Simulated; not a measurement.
A series of calculations on GeH₃SOF₃

**1. Relaxation**

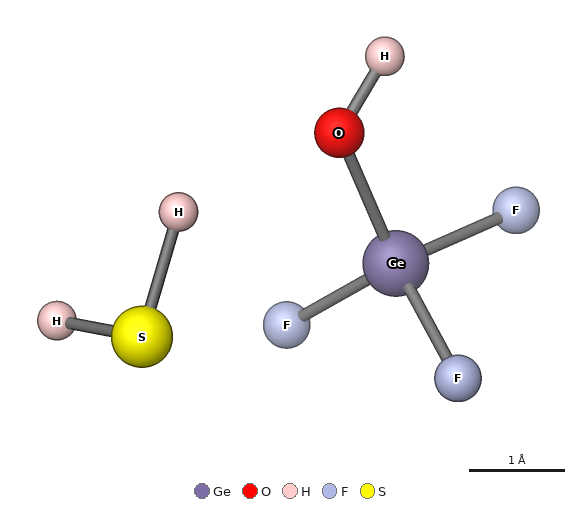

GeH3SOF3, before the relaxation. A ball-and-stick model, seen at a tilt.

The run was meant to prepare an end point of a later path (reaction) calculation, from a guessed geometry; whether the relaxed structure still is that end point isn't judged here.

All numbers below come from an electronic-structure code, RHF/def2-SVP.

The input:
```yaml
crystal:
  periodic: [false, false, false]
  atoms:
    - { symbol: Ge, position_ang: [-0.151334, 0.125517, 0.009709] }
    - { symbol: O, position_ang: [-0.245147, -0.085141, 1.73857] }
    - { symbol: H, position_ang: [-0.762007, 0.569593, 2.189968] }
    - { symbol: F, position_ang: [1.389436, 0.499963, -0.548984] }
    - { symbol: F, position_ang: [-1.127403, 1.454379, -0.377155] }
    - { symbol: F, position_ang: [-0.77779, -1.1822, -0.844281] }
    - { symbol: S, position_ang: [1.669986, -2.580946, 1.140893] }
    - { symbol: H, position_ang: [0.673312, -3.440926, 0.919742] }
    - { symbol: H, position_ang: [0.991947, -1.88804, 2.107838] }
basis:
  gaussian: { orbitals: def2-SVP }
hamiltonian:
  xc: hf
relax:
  f_tol: 0.03
  max_steps: 50
output:
  orbitals: {}
```

Launched with:
```bash
dft run input.yaml --threads 2 --pin off --max-ram 3072MiB --backend cpu --events-out ev --progress --plain --runs-dir out
```

> Where does the relaxation end?

After 19 accepted moves (24 points after the start) the energy has fallen by 2.30 kcal/mol. Largest force component: 0.81 eV/Å at the start, 0.023 eV/Å at the end. The line search rejected the trial steps at points 5, 8, 10, 13, 17 of the run, counted from 0. The forces were under the threshold at step 7 (counted from 0), but the run went on from there. H9 moves most after the best rigid fit: 0.74 Å. Largest moves by element: H 0.74 Å, O 0.31 Å, F 0.21 Å, S 0.10 Å, Ge 0.10 Å. Some distances before and after: Ge1–S7 3.453 → 3.587 Å, S7–H9 1.369 → 1.335 Å, Ge1–O2 1.744 → 1.713 Å. Cost: 59 s on 2 threads of Arm Neoverse V1 (shared host), peak memory 0.31 GiB.

Step by step:

```tsv
step	E − E(0), kcal/mol	largest force component, eV/Å	note
0	0.00	0.8059	
1	-1.51	0.4910	
2	-1.76	0.1670	
3	-2.06	0.3808	
4	-2.18	0.1062	
5	-2.15	0.3733	rejected
6	-2.21	0.0341	
7	-2.23	0.0287	
8	-2.23	0.2058	rejected
9	-2.25	0.0528	
10	-2.22	0.1407	rejected
11	-2.26	0.0124	
12	-2.26	0.0192	
13	-2.26	0.0920	rejected
14	-2.27	0.0400	
15	-2.27	0.0659	
16	-2.27	0.0738	
17	-2.26	0.1325	rejected
18	-2.28	0.0501	
19	-2.28	0.0381	
20	-2.29	0.0622	
21	-2.29	0.0548	
22	-2.29	0.0581	
23	-2.29	0.0350	
24	-2.30	0.0233
```

The structure at the end:

```xyz
9

Ge   -0.2067    0.2027    0.0391
O    -0.2962    0.2237    1.7494
H    -0.7835    0.9388    2.1355
F     1.3298    0.4937   -0.5822
F    -1.1882    1.4547   -0.5472
F    -0.8115   -1.2189   -0.6357
S     1.7121   -2.5817    1.2371
H     0.9299   -3.4496    0.5900
H     0.9753   -2.5910    2.3503
```

After the run, drawn alike:

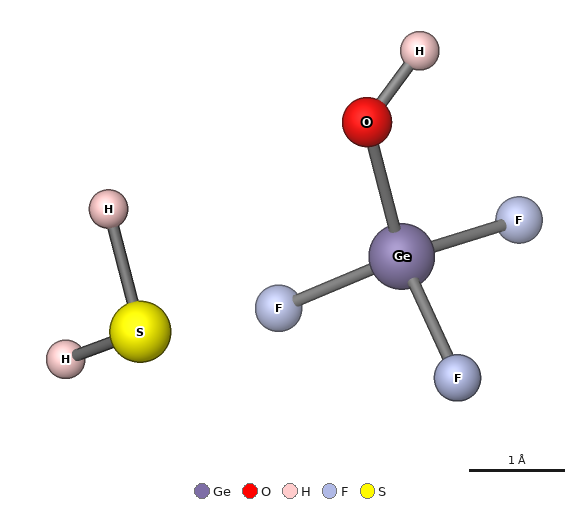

Limits of the set-up: the start holds two separate molecules, 2.2 Å apart at their closest, whose relative position is a soft coordinate and is computed without a dispersion correction; Hartree-Fock leaves out electron correlation.

**2. Relaxation**

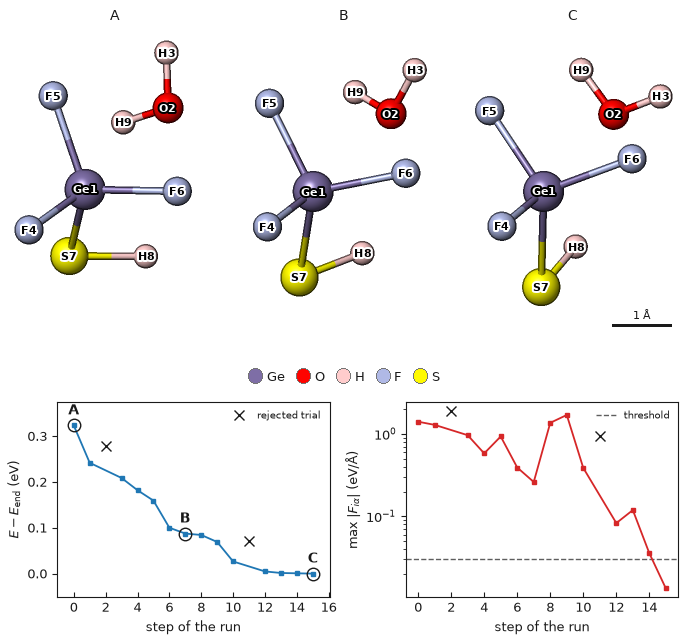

Frames of a relaxation of GeH3SOF3, marked on the history of the run. The picture is a ball-and-stick view, seen from a free direction.

The run was meant to prepare an end point of a later path (reaction) calculation, from a guessed geometry; whether the relaxed structure still is that end point isn't judged here.

Level of theory: RHF/def2-SVP.

Input
```yaml
crystal:
  periodic: [false, false, false]
  atoms:
    - { symbol: Ge, position_ang: [0.428359, -0.417961, -0.436488] }
    - { symbol: O, position_ang: [-0.675759, -0.828863, 2.287106] }
    - { symbol: H, position_ang: [-1.074714, -0.048475, 2.649616] }
    - { symbol: F, position_ang: [1.151702, -0.036998, -1.92423] }
    - { symbol: F, position_ang: [0.229844, 1.10412, 0.284571] }
    - { symbol: F, position_ang: [-1.091602, -1.048475, -0.824477] }
    - { symbol: S, position_ang: [1.734308, -1.831255, 0.681703] }
    - { symbol: H, position_ang: [0.707285, -2.605971, 1.04535] }
    - { symbol: H, position_ang: [0.251577, -0.813922, 2.57315] }
basis:
  gaussian: { orbitals: def2-SVP }
hamiltonian:
  xc: hf
relax:
  f_tol: 0.03
  max_steps: 50
output:
  orbitals: {}
```

Launched with:
```bash
dft run input.yaml --threads 2 --pin off --max-ram 3072MiB --backend cpu --events-out ev --progress --plain --runs-dir out
```

### Describe the path.

The energy falls by 0.323 eV in 13 accepted moves (15 points after the start). Largest force component: 1.4 eV/Å at the start, 0.013 eV/Å at the end. The line search rejected the trial steps at points 2, 11 of the run, counted from 0. The largest move after the best rigid fit is that of H3, 1.02 Å. Largest moves by element: H 1.02 Å, S 0.68 Å, F 0.62 Å, O 0.24 Å, Ge 0.13 Å. Some distances before and after: Ge1–O2 2.967 → 2.748 Å, Ge1–S7 2.226 → 2.166 Å, O2–H9 0.971 → 0.948 Å, Ge1–F6 1.691 → 1.701 Å. Among the angles between lasting bonds that change: F6–Ge1–S7 114.0° → 118.1°, F4–Ge1–S7 109.4° → 106.0°, F5–Ge1–S7 115.2° → 118.1°. Among other motions, groups turn about Ge1–S7 by about 45°. From step 0 to 7: H3 moves most (0.57 Å), energy −0.236 eV. From step 7 to 15: H9 moves most (0.58 Å), energy −0.087 eV.

Limits of the set-up: the start holds two separate molecules, 2.4 Å apart at their closest, whose relative position is a soft coordinate and is computed without a dispersion correction; Hartree-Fock leaves out electron correlation.

**3. Path**

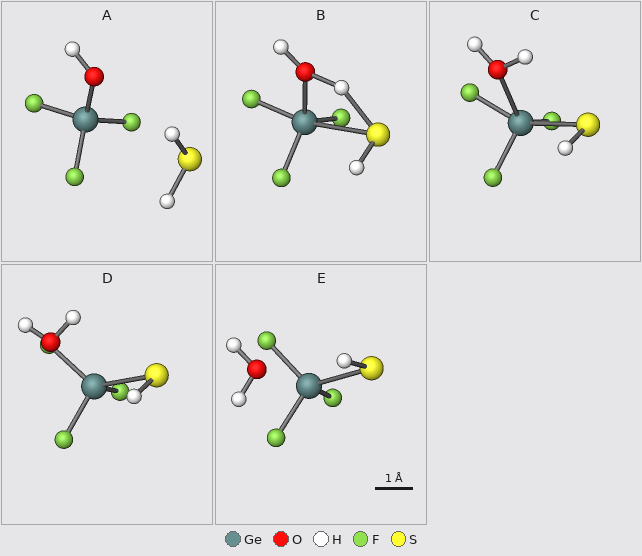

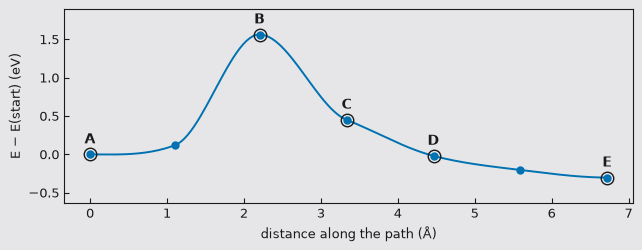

A search for the minimum-energy path of GeH3SOF3, made up at the start of GeHOF₃ and H$_{2}$S by the nudged elastic band. Images are numbered from 0 (start) to 6 (end). Frames A to E are images 0, 2, 3, 4, 6. Style: ball-and-stick. Shown from a free direction.

The calculation used an electronic-structure code, RHF/def2-SVP. Set-up: 5 movable images; climbing image; force threshold 0.05 eV/Å; iteration limit 60; starting path through a guess of the saddle point.

Q: Describe the mechanism and the energy profile.

A: Forward barrier 1.56 eV, backward barrier 1.87 eV, with image 2 at the top; the reaction energy is −0.30 eV. Breaking: Ge–O (1.71 → 2.75 Å), H–S (1.34 → 3.86 Å). Forming: Ge–S (3.59 → 2.17 Å), H–O (3.15 → 0.95 Å). The band is converged. At the top, the vibrational analysis gives one imaginary mode (1643i cm⁻¹), as a transition state must have.

Limits of the set-up: the start holds two separate molecules, 3.1 Å apart at their closest, whose relative position is a soft coordinate and is computed without a dispersion correction; Hartree-Fock leaves out electron correlation.
